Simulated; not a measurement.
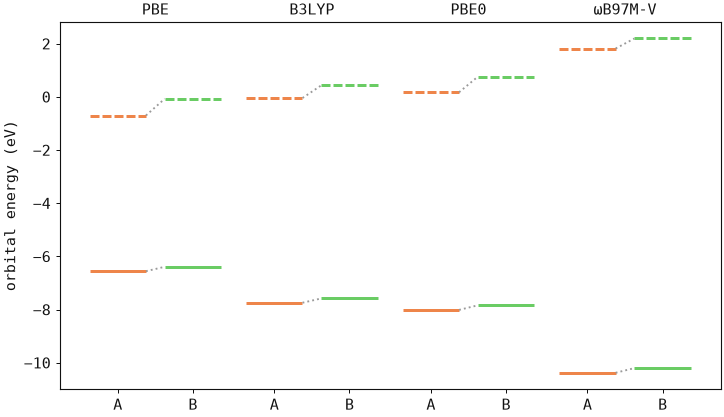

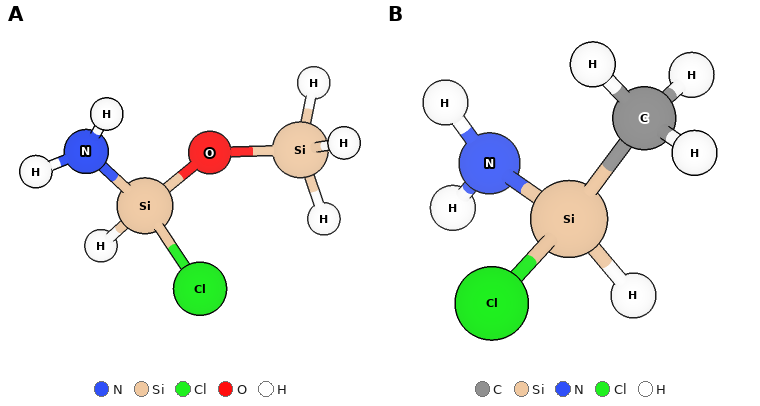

One change: A, Si₂NH₆OCl (SMILES N[Si@H](Cl)O[SiH3]), becomes B, CH₆ClNSi (SMILES C[Si@H](N)Cl). SiH₃O (bound through O) on Si is replaced by CH₃. HOMO (solid) and LUMO (dashed) computed in def2-TZVPP at PBE0-D4/def2-TZVP geometries, both minima by their frequencies, gas phase. Empty levels above zero depend strongly on the basis.

What does the change do to HOMO and LUMO?

Answer. PBE: the HOMO rises by 0.16 eV, the LUMO rises by 0.63 eV, and the separation goes from 5.86 to 6.32 eV. B3LYP: the HOMO rises by 0.16 eV, the LUMO rises by 0.48 eV, and the separation goes from 7.70 to 8.01 eV. PBE0: the HOMO rises by 0.17 eV, the LUMO rises by 0.59 eV, and the separation goes from 8.19 to 8.60 eV. ωB97M-V: the HOMO rises by 0.18 eV, the LUMO rises by 0.38 eV, and the separation goes from 12.20 to 12.40 eV.

Do the functionals agree on the effect?

Answer. They agree on the direction for both levels; the HOMO shift lies between 0.16 and 0.18 eV and the LUMO shift between 0.38 and 0.63 eV, while the separations themselves differ by up to 6.3 eV between functionals.

Caveats: one conformer of each flexible molecule.
